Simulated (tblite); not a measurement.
**Geometry relaxation of C$_{2}$H$_{12}$N$_{2}$OSi$_{3}$**

C$_{2}$H$_{12}$N$_{2}$OSi$_{3}$, computed with GFN2-xTB geometry optimisation, gas phase (tblite 0.8.0).

It belongs to a series of runs on one base structure; here: constitutional isomer.

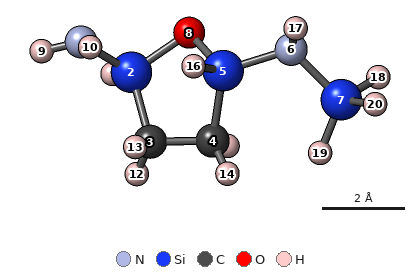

*The structure as given in the input (ball-and-stick view, seen at a tilt; atoms are numbered from 1 in the order of the input).*

Bond lengths as drawn: C–C 1.53 Å, C–H 1.09 to 1.11 Å, C–Si 1.86 Å, H–N 1.03 to 1.05 Å, H–Si 1.45 to 1.49 Å, N–Si 1.75 to 1.80 Å and O–Si 1.73 Å.

### Summary

```tsv
quantity	value
outcome	converged
total energy	−698.1802 eV
hardware	1 CPU thread, shared host
wall time	1.6 s
peak memory	0.18 GiB
```

### Input
```
{"job": {"kind": "relax", "xc": "GFN2-xTB", "basis": "xTB"}, "charge": 0, "multiplicity": 1}
N      3.047400    -1.262800     0.929000
Si     1.695900    -1.539300    -0.224500
C      1.373900    -0.012100    -1.239200
C     -0.124900     0.261000    -1.066600
Si    -0.333300    -0.157300     0.733800
N     -1.975500    -0.114000     1.344000
Si    -3.198800     0.519300     0.242500
O      0.294600    -1.764500     0.757600
H      3.971800    -1.480700     0.531000
H      2.976500    -0.350500     1.418600
H      1.959100    -2.698200    -1.085700
H      1.625100    -0.151000    -2.300300
H      1.888000     0.852700    -0.766500
H     -0.371100     1.290000    -1.336900
H     -0.630000    -0.457500    -1.750500
H      0.563000     0.720100     1.519400
H     -1.970100     0.336300     2.296200
H     -4.258100    -0.520700     0.145100
H     -2.697100     0.922200    -1.053600
H     -3.841700     1.675800     0.903500
```

The first line tells a small driver script what to run in tblite; the rest is the geometry in Å.

Run as:
```bash
OMP_NUM_THREADS=1 python <driver script> task.json out
```

### What the program printed
```
step      E/eV     max force
  0    -696.96109    2.960
  1    -697.33241    1.769
  2    -697.47638    0.615
  3    -697.51825    0.630
  4    -697.58078    0.467
  5    -697.60552    0.526
  6    -697.65230    0.471
  7    -697.68415    0.501
  8    -697.71691    0.357
  9    -697.73878    0.341
 10    -697.75796    0.312
 11    -697.77830    0.393
 12    -697.80542    0.467
 13    -697.83469    0.427
 14    -697.85697    0.351
 15    -697.87110    0.374
 16    -697.88525    0.321
 17    -697.90038    0.395
 18    -697.91250    0.507
 19    -697.92509    0.346
 20    -697.93794    0.294
 21    -697.95275    0.323
 22    -697.97178    0.499
 23    -697.99499    0.515
 24    -698.01335    0.301
 25    -698.02644    0.278
 26    -698.03729    0.291
 27    -698.04744    0.386
 28    -698.05775    0.325
 29    -698.06567    0.221
 30    -698.07323    0.184
 31    -698.07905    0.243
 32    -698.08978    0.221
 33    -698.09778    0.260
 34    -698.10550    0.189
 35    -698.11149    0.213
 36    -698.11676    0.183
 37    -698.12119    0.169
 38    -698.12438    0.277
 39    -698.12840    0.170
 40    -698.13161    0.159
 41    -698.13612    0.138
 42    -698.13815    0.142
 43    -698.14172    0.121
 44    -698.14391    0.135
 45    -698.14577    0.112
 46    -698.14744    0.090
 47    -698.14932    0.084
 48    -698.15073    0.067
 49    -698.15171    0.066
 50    -698.15249    0.057
 51    -698.15327    0.073
 52    -698.15391    0.046
 53    -698.15433    0.042
 54    -698.15471    0.042
 55    -698.15530    0.065
 56    -698.15620    0.072
 57    -698.15720    0.085
 58    -698.15808    0.070
 59    -698.15885    0.068
 60    -698.15963    0.086
 61    -698.16049    0.069
 62    -698.16132    0.080
 63    -698.16200    0.066
 64    -698.16271    0.069
 65    -698.16362    0.084
 66    -698.16475    0.083
 67    -698.16593    0.100
 68    -698.16688    0.086
 69    -698.16753    0.072
 70    -698.16813    0.072
 71    -698.16902    0.060
 72    -698.16976    0.054
 73    -698.17035    0.059
 74    -698.17077    0.064
 75    -698.17121    0.059
 76    -698.17170    0.044
 77    -698.17212    0.038
 78    -698.17245    0.039
 79    -698.17273    0.037
 80    -698.17300    0.039
 81    -698.17328    0.047
 82    -698.17357    0.053
 83    -698.17388    0.047
 84    -698.17419    0.040
 85    -698.17446    0.030
 86    -698.17462    0.033
 87    -698.17473    0.027
 88    -698.17485    0.023
 89    -698.17500    0.028
 90    -698.17514    0.028
 91    -698.17528    0.031
 92    -698.17544    0.029
 93    -698.17567    0.034
 94    -698.17594    0.041
 95    -698.17615    0.031
 96    -698.17626    0.023
 97    -698.17632    0.021
 98    -698.17640    0.021
 99    -698.17651    0.036
100    -698.17666    0.040
101    -698.17679    0.029
102    -698.17688    0.020
103    -698.17695    0.021
104    -698.17701    0.026
105    -698.17708    0.029
106    -698.17719    0.021
107    -698.17733    0.032
108    -698.17749    0.026
109    -698.17762    0.026
110    -698.17771    0.025
111    -698.17780    0.024
112    -698.17792    0.032
113    -698.17806    0.040
114    -698.17820    0.035
115    -698.17830    0.017
116    -698.17837    0.016
117    -698.17845    0.025
118    -698.17856    0.032
119    -698.17867    0.031
120    -698.17872    0.011
121    -698.17875    0.010
122    -698.17876    0.011
123    -698.17879    0.016
124    -698.17882    0.019
125    -698.17887    0.020
126    -698.17890    0.013
127    -698.17892    0.014
128    -698.17893    0.011
129    -698.17896    0.011
130    -698.17900    0.018
131    -698.17906    0.017
132    -698.17912    0.017
133    -698.17918    0.012
134    -698.17921    0.013
135    -698.17924    0.012
136    -698.17928    0.012
137    -698.17932    0.019
138    -698.17937    0.024
139    -698.17943    0.023
140    -698.17948    0.020
141    -698.17952    0.021
142    -698.17955    0.018
143    -698.17959    0.017
144    -698.17965    0.024
145    -698.17971    0.022
146    -698.17976    0.020
147    -698.17982    0.022
148    -698.17990    0.028
149    -698.18001    0.033
150    -698.18010    0.026
151    -698.18016    0.014
152    -698.18018    0.010
```

### Trajectory as extended XYZ (Å, eV, eV/Å), 5 of the 153 frames kept, from step=0 to step=152
```
20
Properties=species:S:1:pos:R:3:forces:R:3 step=0 energy=-696.96109
N     3.0474   -1.2628    0.9290   -0.8770   0.0640  -0.9890
Si    1.6959   -1.5393   -0.2245    0.8340  -1.3850   2.1100
C     1.3739   -0.0121   -1.2392   -0.2200   0.8260  -0.2240
C    -0.1249    0.2610   -1.0666    0.2680  -0.3100  -0.9480
Si   -0.3333   -0.1573    0.7338   -0.6410  -1.7880   1.1980
N    -1.9755   -0.1140    1.3440    0.5980   1.2460   0.5720
Si   -3.1988    0.5193    0.2425   -0.7060  -0.4040   0.9910
O     0.2946   -1.7645    0.7576    0.9500   2.4930  -1.2830
H     3.9718   -1.4807    0.5310   -0.7620   0.5770   0.5950
H     2.9765   -0.3505    1.4186    0.5230  -1.0280  -0.5680
H     1.9591   -2.6982   -1.0857   -0.1990   0.0590   0.3730
H     1.6251   -0.1510   -2.3003    0.2010   0.5090   0.3640
H     1.8880    0.8527   -0.7665    0.1130  -0.4680  -0.7850
H    -0.3711    1.2900   -1.3369   -0.0870  -0.2030  -0.1630
H    -0.6300   -0.4575   -1.7505   -0.1120   0.6520   0.5180
H     0.5630    0.7201    1.5194   -0.2270  -0.0980   0.0280
H    -1.9701    0.3363    2.2962   -0.2320  -0.8820  -1.4720
H    -4.2581   -0.5207    0.1451    0.3920   0.1760  -0.0770
H    -2.6971    0.9222   -1.0536   -0.0070   0.0280  -0.1490
H    -3.8417    1.6758    0.9035    0.1900  -0.0630  -0.0910
20
Properties=species:S:1:pos:R:3:forces:R:3 step=38 energy=-698.12438
N     3.2285   -1.5101    0.8439   -0.0490   0.0710  -0.0120
Si    1.7491   -1.4622   -0.0373   -0.0470   0.0490   0.0080
C     1.4905   -0.0977   -1.3526   -0.0250   0.0740  -0.0480
C     0.1068    0.5410   -1.1142    0.0880  -0.0070  -0.1760
Si   -0.3296    0.2896    0.7178    0.0000  -0.0480  -0.1360
N    -1.9805   -0.1116    1.0202    0.0900  -0.2270   0.1310
Si   -3.4701    0.4600    0.3538    0.0720  -0.0680   0.0520
O     0.5944   -1.0229    1.0473    0.0230   0.0530  -0.0500
H     4.1002   -1.4979    0.3407   -0.0620  -0.0180   0.0480
H     3.2899   -0.9499    1.6803    0.0310  -0.0370  -0.0560
H     1.4633   -2.8022   -0.5472   -0.0320   0.0390   0.0850
H     1.5620   -0.4843   -2.3741    0.0160   0.1010   0.0990
H     2.2532    0.6842   -1.2665   -0.0170  -0.1340   0.0310
H     0.1142    1.5840   -1.4368   -0.0300  -0.0350   0.0790
H    -0.6249    0.0388   -1.7489   -0.0590  -0.0380   0.0780
H     0.1421    1.3791    1.5765    0.0050   0.0230   0.0530
H    -2.0757   -0.7622    1.7908   -0.0230   0.1540  -0.1850
H    -4.3774   -0.6913    0.3493   -0.0440   0.0330   0.0310
H    -3.2187    0.9252   -1.0050    0.0450   0.0410  -0.0320
H    -4.0224    1.5590    1.1591    0.0180  -0.0260  -0.0010
20
Properties=species:S:1:pos:R:3:forces:R:3 step=76 energy=-698.17170
N     3.2310   -1.5308    0.8424    0.0020   0.0110   0.0200
Si    1.7330   -1.4047    0.0102    0.0250   0.0260   0.0260
C     1.5061   -0.0502   -1.3170   -0.0020  -0.0210  -0.0040
C     0.0859    0.5073   -1.1461    0.0050   0.0070  -0.0170
Si   -0.3597    0.3319    0.6912   -0.0400   0.0110  -0.0120
N    -1.9604   -0.2770    0.8836   -0.0050  -0.0070   0.0080
Si   -3.4343    0.4630    0.3758   -0.0070  -0.0040  -0.0350
O     0.6753   -0.8516    1.1330   -0.0140   0.0010  -0.0030
H     4.0670   -1.7212    0.3192    0.0000  -0.0130  -0.0030
H     3.4192   -0.8859    1.5930   -0.0090  -0.0190  -0.0260
H     1.3196   -2.7355   -0.4223    0.0110  -0.0020   0.0070
H     1.6665   -0.3882   -2.3411    0.0170  -0.0050  -0.0040
H     2.2307    0.7495   -1.1411   -0.0210   0.0160   0.0010
H     0.0115    1.5202   -1.5406    0.0080   0.0120   0.0060
H    -0.6123   -0.1029   -1.7227    0.0170   0.0030  -0.0240
H    -0.0563    1.4944    1.5309    0.0110  -0.0230  -0.0080
H    -2.0445   -1.0104    1.5672    0.0060  -0.0070   0.0160
H    -4.4467   -0.5955    0.4036    0.0050   0.0270   0.0200
H    -3.2206    0.9795   -0.9756   -0.0020  -0.0070   0.0150
H    -3.8164    1.5768    1.2532   -0.0070  -0.0070   0.0170
20
Properties=species:S:1:pos:R:3:forces:R:3 step=114 energy=-698.17820
N     3.2228   -1.5258    0.8883   -0.0180   0.0170   0.0250
Si    1.7492   -1.3930    0.0161   -0.0030  -0.0070  -0.0050
C     1.5448   -0.0328   -1.3091   -0.0040   0.0090  -0.0030
C     0.1047    0.4891   -1.1980    0.0040   0.0030  -0.0080
Si   -0.3949    0.3095    0.6266    0.0120  -0.0020  -0.0010
N    -1.9901   -0.3108    0.8254   -0.0020   0.0000   0.0220
Si   -3.4718    0.4815    0.4299   -0.0080   0.0090   0.0040
O     0.6420   -0.8621    1.0992   -0.0010   0.0000  -0.0150
H     4.0453   -1.8240    0.3957    0.0210   0.0010  -0.0060
H     3.4506   -0.8141    1.5632    0.0030  -0.0070  -0.0010
H     1.3827   -2.7299   -0.4365   -0.0130  -0.0080  -0.0040
H     1.7650   -0.3490   -2.3293    0.0050  -0.0120   0.0080
H     2.2361    0.7848   -1.0862   -0.0080   0.0100  -0.0050
H     0.0259    1.5022   -1.5927   -0.0040   0.0010   0.0110
H    -0.5522   -0.1340   -1.8086    0.0050  -0.0020   0.0070
H    -0.1012    1.4778    1.4620    0.0000  -0.0020  -0.0080
H    -2.0544   -1.0538    1.5020    0.0060   0.0020  -0.0160
H    -4.5092   -0.5450    0.5380   -0.0080   0.0040  -0.0030
H    -3.3346    1.0008   -0.9293    0.0030  -0.0060   0.0030
H    -3.7657    1.5972    1.3402    0.0120  -0.0100  -0.0030
20
Properties=species:S:1:pos:R:3:forces:R:3 step=152 energy=-698.18018
N     3.2111   -1.4957    0.9238    0.0000   0.0000  -0.0030
Si    1.7674   -1.3960   -0.0010    0.0040   0.0000   0.0030
C     1.5598   -0.0314   -1.3219    0.0010  -0.0030  -0.0010
C     0.1071    0.4585   -1.2332   -0.0020   0.0010   0.0020
Si   -0.4082    0.2732    0.5861   -0.0030  -0.0010   0.0080
N    -2.0061   -0.3337    0.7948   -0.0030   0.0000  -0.0020
Si   -3.4735    0.5163    0.4776    0.0020  -0.0010   0.0000
O     0.6147   -0.9102    1.0553    0.0030   0.0000   0.0030
H     4.0712   -1.7275    0.4599    0.0020   0.0040  -0.0040
H     3.3690   -0.8180    1.6512   -0.0030   0.0020  -0.0040
H     1.4419   -2.7353   -0.4787   -0.0010  -0.0060   0.0010
H     1.8021   -0.3433   -2.3383    0.0090  -0.0030  -0.0010
H     2.2284    0.8018   -1.0888    0.0010  -0.0020   0.0030
H     0.0096    1.4676   -1.6331    0.0000   0.0040   0.0020
H    -0.5263   -0.1837   -1.8485   -0.0030  -0.0010   0.0000
H    -0.1108    1.4426    1.4189    0.0020  -0.0030  -0.0030
H    -2.0680   -1.1227    1.4163    0.0030   0.0020  -0.0050
H    -4.5452   -0.4677    0.6318   -0.0030   0.0050  -0.0030
H    -3.3845    1.0394   -0.8849   -0.0030  -0.0010   0.0070
H    -3.6648    1.6345    1.4098   -0.0060   0.0020  -0.0020
```

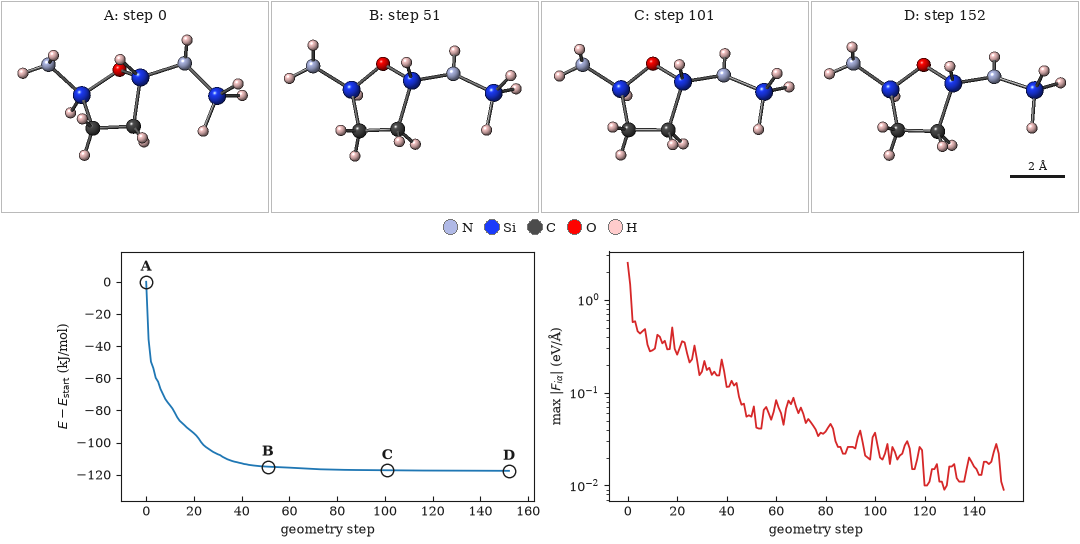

*Frames of the relaxation (ball-and-stick view, seen at a tilt) above the curves, on which the letters mark them (steps are counted from 0).*

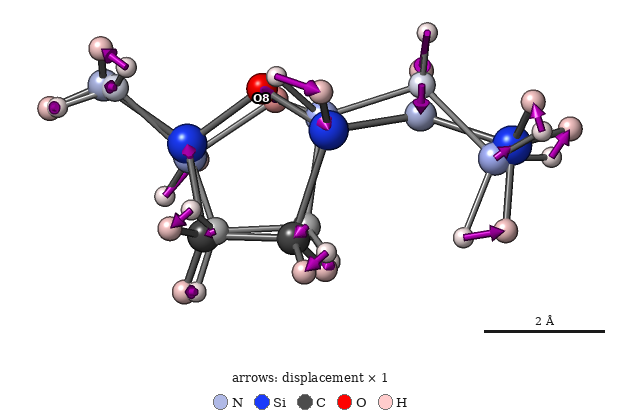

*Start (faint) and end (solid) with the displacements as pink arrows, at true length (ball-and-stick view, seen at a tilt). The two geometries are laid on each other by the best rigid fit.*

Over 152 geometry steps the energy falls by 117.6 kJ/mol. Largest force component: 2.5 eV/Å at the start, 0.009 eV/Å at the end. H17 moves most after the best rigid fit: 1.69 Å. Largest moves by element: H 1.69 Å, O 0.98 Å, N 0.59 Å, Si 0.47 Å, C 0.34 Å. Among the contacts that change: Si5–O8 1.726 → 1.633 Å, Si2–O8 1.726 → 1.637 Å, N1–Si2 1.798 → 1.717 Å, Si2–C3 1.862 → 1.910 Å. Among the angles that change: Si2–O8–Si5 99.6° → 118.1°, Si5–N6–Si7 116.2° → 126.4°, N1–Si2–C3 110.7° → 120.3°. (Atoms are counted from 1 in the order of the input.)

Hardware used: one thread of Arm Neoverse V1. The machine was shared with other jobs.
